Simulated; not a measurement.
# Lr: atomic calculation

System: atomic lawrencium (Lr) in the configuration [Rn] 5f14 7s2 7p1 (open shells shared over both j by 2j + 1).
Method: Dirac Kohn-Sham, PBE, spin-unpolarised, spherical densities, point nucleus (the in-house radial solver).

## Input file
```
Z 103
configuration [Rn] 5f14 7s2 7p1
relativity Dirac
functional pbe,pbe
spin unpolarised
j_filling average
nucleus point
c 137.035999084
max_iterations 51
```

Energies in input and log are in hartree, lengths in bohr.

Launched within a batch (the task file carries these settings):
```bash
python <driver script> task.json out
```

## The program's output
```
1s1/2   1   2.0000       -5653.89102230
2s1/2   1   2.0000       -1104.50352238
2p1/2   1   2.0000       -1067.77592955
2p3/2   1   4.0000        -816.17847385
3s1/2   1   2.0000        -288.39873599
3p1/2   1   2.0000        -271.90906965
3p3/2   1   4.0000        -212.23013507
3d3/2   1   4.0000        -187.74010561
3d5/2   1   6.0000        -176.58943416
4s1/2   1   2.0000         -78.14218376
4p1/2   1   2.0000         -70.51450007
4p3/2   1   4.0000         -54.09914872
4d3/2   1   4.0000         -42.50459885
4d5/2   1   6.0000         -39.65358685
4f5/2   1   6.0000         -24.37673402
4f7/2   1   8.0000         -23.57097247
5s1/2   1   2.0000         -18.33891330
5p1/2   1   2.0000         -15.15237647
5p3/2   1   4.0000         -10.79392052
5d3/2   1   4.0000          -6.24478574
5d5/2   1   6.0000          -5.60910285
5f5/2   1   6.0000          -0.56583084
5f7/2   1   8.0000          -0.46840569
6s1/2   1   2.0000          -2.68385527
6p1/2   1   2.0000          -1.71810068
6p3/2   1   4.0000          -1.03789242
7s1/2   1   2.0000          -0.23977051
7p1/2   1   0.3333          -0.09997591
7p3/2   1   0.6667          -0.06052642
Etot -37785.47501486394
Ekin 50254.43345114321
Encl -101270.88846255402
Eh 13826.341829368916
Exc -595.3618328220471
err 1.7410349058670536e-09
it 16
```

## Orbitals

| orbital | occupation | energy (eV) | ⟨r⟩ (bohr) | outer maximum (bohr) |
| --- | --- | --- | --- | --- |
| 1s | 2 | −153850.2 | 0.01138 | 0.00645 |
| 2s | 2 | −30055.1 | 0.04689 | 0.0403 |
| 2p1/2 | 2 | −29055.7 | 0.03730 | 0.0277 |
| 2p3/2 | 4 | −22209.3 | 0.04918 | 0.0382 |
| 3s | 2 | −7847.7 | 0.1231 | 0.115 |
| 3p1/2 | 2 | −7399.0 | 0.1149 | 0.106 |
| 3p3/2 | 4 | −5775.1 | 0.1361 | 0.126 |
| 3d3/2 | 4 | −5108.7 | 0.1165 | 0.0961 |
| 3d5/2 | 6 | −4805.2 | 0.1225 | 0.101 |
| 4s | 2 | −2126.4 | 0.2651 | 0.255 |
| 4p1/2 | 2 | −1918.8 | 0.2619 | 0.250 |
| 4p3/2 | 4 | −1472.1 | 0.3018 | 0.288 |
| 4d3/2 | 4 | −1156.6 | 0.2947 | 0.275 |
| 4d5/2 | 6 | −1079.0 | 0.3059 | 0.285 |
| 4f5/2 | 6 | −663.325 | 0.2873 | 0.236 |
| 4f7/2 | 8 | −641.399 | 0.2926 | 0.241 |
| 5s | 2 | −499.027 | 0.5351 | 0.515 |
| 5p1/2 | 2 | −412.317 | 0.5499 | 0.524 |
| 5p3/2 | 4 | −293.718 | 0.6331 | 0.600 |
| 5d3/2 | 4 | −169.929 | 0.6869 | 0.631 |
| 5d5/2 | 6 | −152.631 | 0.7148 | 0.654 |
| 6s | 2 | −73.031 | 1.173 | 1.07 |
| 6p1/2 | 2 | −46.752 | 1.301 | 1.16 |
| 6p3/2 | 4 | −28.242 | 1.585 | 1.38 |
| 5f5/2 | 6 | −15.397 | 0.9759 | 0.756 |
| 5f7/2 | 8 | −12.746 | 1.011 | 0.773 |
| 7s | 2 | −6.524 | 3.334 | 2.83 |
| 7p1/2 | 0.333 | −2.720 | 4.416 | 3.62 |
| 7p3/2 | 0.667 | −1.647 | 5.545 | 4.50 |

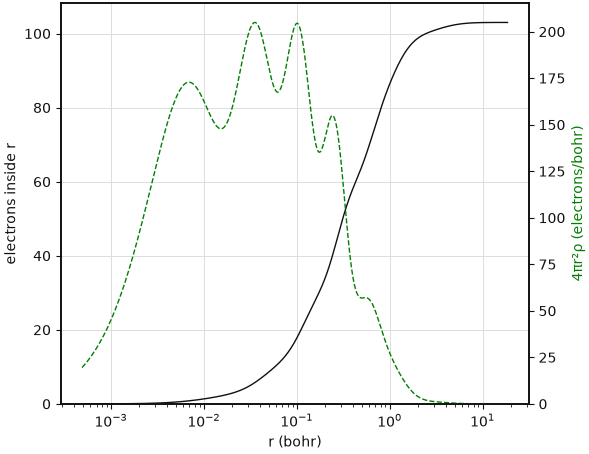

**Figure 1.** The number of electrons inside radius r (solid) and the radial density 4πr²ρ (dashed). The count levels off at 103 electrons. Half of them lie within 0.325 bohr, 90 % within 1.30 bohr and 99 % within 4.25 bohr. The radial density has minima at 0.0152, 0.0623, 0.175 and 0.502 bohr, where the count stands at 2.1, 10.7, 30.2 and 64.2; these part the shells that the density resolves.

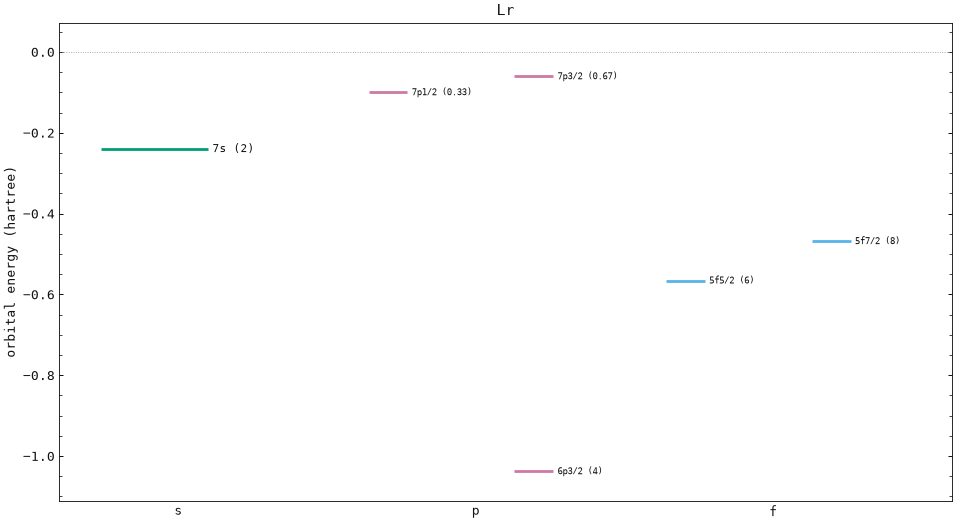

**Figure 2.** The outer levels are drawn (occupations in brackets, the lower j at the left of each column). The highest occupied level is 7p3/2 at −0.0605 hartree. The highest 5 occupied levels, from the top down, are 7p3/2 (−0.0605 hartree), 7p1/2 (−0.100 hartree), 7s (−0.240 hartree), 5f7/2 (−0.468 hartree), 5f5/2 (−0.566 hartree). Spin-orbit splittings: 7p 0.0394 hartree, 5f 0.0974 hartree.

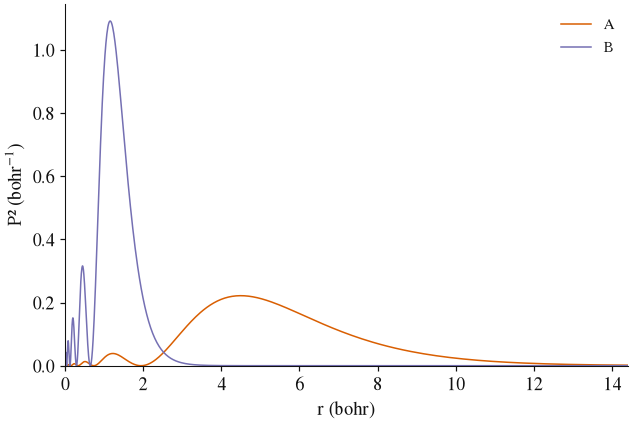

**Figure 3.** The radial probability densities P² (large components) of 6p1/2 and 7p3/2. A is 7p3/2; B is 6p1/2. 6p1/2: outer maximum at 1.16 bohr, ⟨r⟩ = 1.30 bohr, 4 nodes, eigenvalue −46.8 eV; 7p3/2: outer maximum at 4.50 bohr, ⟨r⟩ = 5.55 bohr, 5 nodes, eigenvalue −1.65 eV. The innermost lobes are too small to be seen at this scale.

## Summary

```
                       quantity                                                                 value
                        outcome                                                             converged
                   total energy                                                   −37785.4750 hartree
                 kinetic energy                                                    50254.4335 hartree
        electron–nucleus energy                                                  −101270.8885 hartree
                 Hartree energy                                                    13826.3418 hartree
    exchange–correlation energy                                                   −595.361833 hartree
radius at density 0.001 e/bohr³                                                             5.25 bohr
                 SCF iterations                                                                    16
                       hardware  1 thread of Arm Neoverse N1, 77 GiB of memory available, shared host
```

The run behind this took 0.33 s (wall time) on one thread of Arm Neoverse N1. The machine was shared, so the time is rough.
